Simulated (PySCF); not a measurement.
## What a change does: excited-state calculation on C4H8FNSi2

System: C4H8FNSi2, SMILES C[C@@H]1[SiH2][C@H](F)[Si@@H]1C#N.
Method of run 1: TDDFT B97-2/def2-SVPD, vertical, gas phase, core orbitals frozen in the response (PySCF 2.14.0).

The geometry comes from this level: GFN2-xTB. Text and figures count atoms from 1; the logs count them from 0 in places.

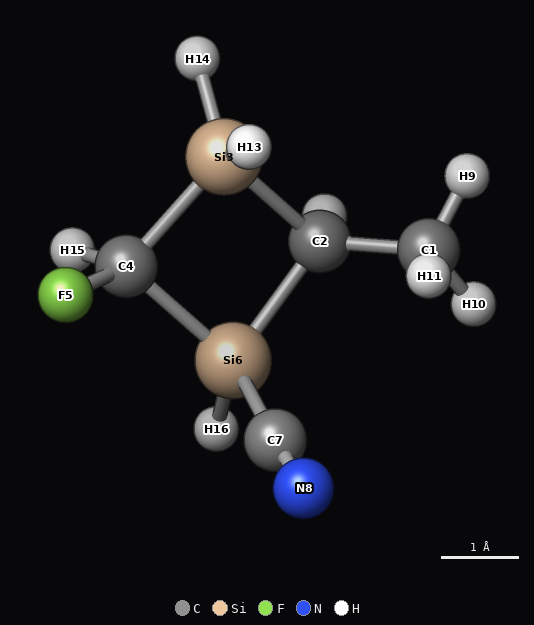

Figure 1. The structure (ball-and-stick view, seen at a tilt; atoms are numbered from 1 in the order of the input). Bond lengths as drawn: C–C 1.53 Å, C–F 1.39 Å, C–H 1.09 Å, C–N 1.15 Å, C–Si 1.86 to 1.94 Å and H–Si 1.46 Å.

**The input, run 1**
```
{"job": {"kind": "uv", "xc": "B97-2", "basis": "def2-SVPD", "nstates": 12, "ntriplets": 0, "tda": false, "scf": {"aux": "def2-qzvpp-jkfit"}}, "charge": 0, "multiplicity": 1}
C      1.823136    -0.753982    -0.474984
C      0.847273     0.398365    -0.260229
Si     0.159301     0.677782     1.526517
C     -1.554711     0.972649     0.659874
F     -2.661023     0.368097     1.242650
Si    -0.918744     0.234116    -1.013362
C     -1.363556    -1.571357    -1.142608
N     -1.605033    -2.687652    -1.226212
H      2.745383    -0.585563     0.078507
H      2.076209    -0.859799    -1.528986
H      1.392208    -1.694050    -0.137680
H      1.323246     1.311657    -0.628351
H      0.147675    -0.533761     2.337523
H      0.690249     1.827428     2.258214
H     -1.821218     2.030595     0.572892
H     -1.287994     0.874418    -2.275175
```

The first line tells a small driver script what to run in PySCF; the rest is the geometry in Å.

Command:
```bash
OMP_NUM_THREADS=1 python <driver script> task.json out
```

Hardware: 1 CPU thread, shared host.

**Output (run 1)**
```
final grid: 134256 points
cycle   1  E = -890.2253484983  dE =  6.576e-01  |g| = 6.024e-01  |ddm| = 5.345e+00
cycle   2  E = -890.0608660862  dE =  1.645e-01  |g| = 1.063e+00  |ddm| = 1.920e+00
cycle   3  E = -890.2985672997  dE = -2.377e-01  |g| = 2.232e-01  |ddm| = 1.194e+00
cycle   4  E = -890.3088954697  dE = -1.033e-02  |g| = 7.123e-02  |ddm| = 2.615e-01
cycle   5  E = -890.3099533879  dE = -1.058e-03  |g| = 1.708e-02  |ddm| = 8.570e-02
cycle   6  E = -890.3100116943  dE = -5.831e-05  |g| = 5.241e-03  |ddm| = 2.387e-02
cycle   7  E = -890.3100178049  dE = -6.111e-06  |g| = 1.262e-03  |ddm| = 8.112e-03
cycle   8  E = -890.3100182170  dE = -4.121e-07  |g| = 2.809e-04  |ddm| = 2.077e-03
cycle   9  E = -890.3100182354  dE = -1.842e-08  |g| = 9.154e-05  |ddm| = 5.929e-04
cycle  10  E = -890.3100182376  dE = -2.240e-09  |g| = 2.187e-05  |ddm| = 1.750e-04
cycle  11  E = -890.3100182378  dE = -1.282e-10  |g| = 6.418e-06  |ddm| = 5.259e-05
converged SCF energy = -890.3100182378

Static polarisability (au): isotropic 100.251, principal 90.179 96.273 114.302

Singlet excitations
state   eV       nm        f      main configurations
  1   5.6431    219.7   0.03319   H->L 0.77, H-1->L 0.17
  2   5.9128    209.7   0.03268   H-1->L 0.73, H->L+1 0.14, H->L 0.09
  3   6.0636    204.5   0.03304   H->L+1 0.73, H-1->L 0.09, H->L 0.09
  4   6.1820    200.6   0.03170   H-2->L 0.88
  5   6.4669    191.7   0.00691   H-1->L+1 0.92
  6   6.5327    189.8   0.00077   H-2->L+1 0.72, H->L+2 0.23
  7   6.6420    186.7   0.01547   H->L+2 0.69, H-2->L+1 0.21
  8   6.9629    178.1   0.01858   H-1->L+2 0.84
  9   7.0459    176.0   0.00400   H-2->L+2 0.60, H-4->L 0.14, H-1->L+2 0.09
 10   7.1201    174.1   0.01090   H-4->L 0.37, H-2->L+2 0.27, H-3->L 0.20
 11   7.2783    170.3   0.01623   H->L+3 0.80
 12   7.4489    166.4   0.00279   H-5->L 0.46, H-4->L+1 0.19
```

For run 2 the input was changed thus:
```diff
-"xc": "B97-2"
+"xc": "wB97X-D"
-"nstates": 12
-"ntriplets": 0
+"nstates": 6
+"ntriplets": 5
-"scf": {"aux": "def2-qzvpp-jkfit"}
+"scf": {"conv": 1e-08}
```

What does this change do to the results?

The total energies belong to different models, so their difference says nothing on which is more stable or more accurate. The HOMO goes from −7.88 to −9.98 eV. The LUMO goes from −1.23 to 0.51 eV. The dipole moment goes from 5.03 to 5.09 D. The lowest excitation goes from 5.64 to 6.01 eV. The strongest computed line goes from 5.64 to 6.52 eV (the strongest in each run, whichever transition that is). The functional changes from B97-2 to wB97X-D. The SCF takes 10 iterations against 11.

**Output (run 2)**
```
final grid: 134256 points
cycle   1  E = -890.1816401751  dE =  8.267e-01  |g| = 6.323e-01  |ddm| = 5.227e+00
cycle   2  E = -890.1268009130  dE =  5.484e-02  |g| = 8.798e-01  |ddm| = 1.570e+00
cycle   3  E = -890.2774932014  dE = -1.507e-01  |g| = 9.615e-02  |ddm| = 8.586e-01
cycle   4  E = -890.2790018576  dE = -1.509e-03  |g| = 6.286e-02  |ddm| = 1.686e-01
cycle   5  E = -890.2798105825  dE = -8.087e-04  |g| = 1.117e-02  |ddm| = 7.596e-02
cycle   6  E = -890.2798383705  dE = -2.779e-05  |g| = 3.678e-03  |ddm| = 2.385e-02
cycle   7  E = -890.2798419417  dE = -3.571e-06  |g| = 8.857e-04  |ddm| = 7.275e-03
cycle   8  E = -890.2798422428  dE = -3.011e-07  |g| = 3.040e-04  |ddm| = 2.349e-03
cycle   9  E = -890.2798422784  dE = -3.561e-08  |g| = 7.249e-05  |ddm| = 8.079e-04
cycle  10  E = -890.2798422809  dE = -2.505e-09  |g| = 2.839e-05  |ddm| = 2.008e-04
converged SCF energy = -890.2798422809

Static polarisability (au): isotropic 99.237, principal 89.767 95.359 112.584

Singlet excitations
state   eV       nm        f      main configurations
  1   6.0079    206.4   0.02580   H->L 0.59, H-1->L 0.18, H->L+1 0.10
  2   6.3082    196.5   0.02059   H-1->L 0.63, H->L+1 0.22
  3   6.5210    190.1   0.10242   H->L+1 0.44, H->L 0.30, H-1->L 0.13
  4   6.6291    187.0   0.01608   H-2->L 0.80, H-2->L+1 0.10
  5   6.8674    180.5   0.00957   H-1->L+1 0.74, H-1->L+2 0.12
  6   6.9363    178.7   0.00066   H-2->L+1 0.47, H->L+2 0.22, H-2->L 0.08

Triplet excitations (Tamm-Dancoff, eV): 5.5385 5.8834 6.0415 6.1377 6.2023
```

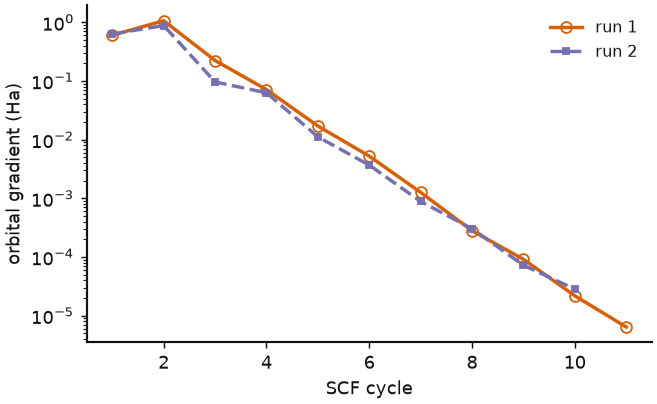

Figure 2. Convergence of the two runs: orbital gradient against the SCF cycle. Run 1 takes 11 cycles in all, and run 2 takes 10.

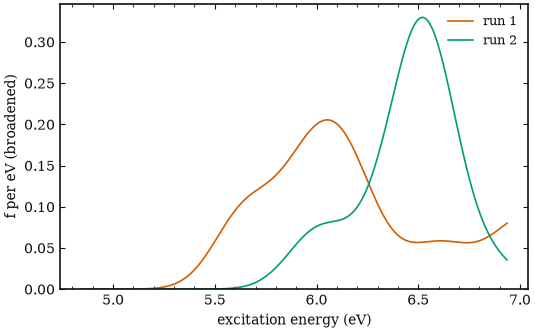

Figure 3. Absorption of the two runs from their computed states, each broadened by a Gaussian of 0.35 eV full width; the range ends where the shorter list of states ends.

**The two runs side by side**

| quantity | run 1 | run 2 |
| --- | --- | --- |
| outcome | converged | converged |
| total energy (hartree) | −890.310018 | −890.279842 |
| HOMO (eV) | −7.88 | −9.98 |
| LUMO (eV) | −1.23 | 0.51 |
| dipole moment (D) | 5.03 | 5.09 |
| lowest excitation (eV) | 5.64 | 6.01 |
| SCF iterations | 11 | 10 |
| strongest computed line (eV) | 5.64 | 6.52 |
| basis functions | 235 | 235 |
| wall time (shared host) | 2.1 min | 2.5 min |
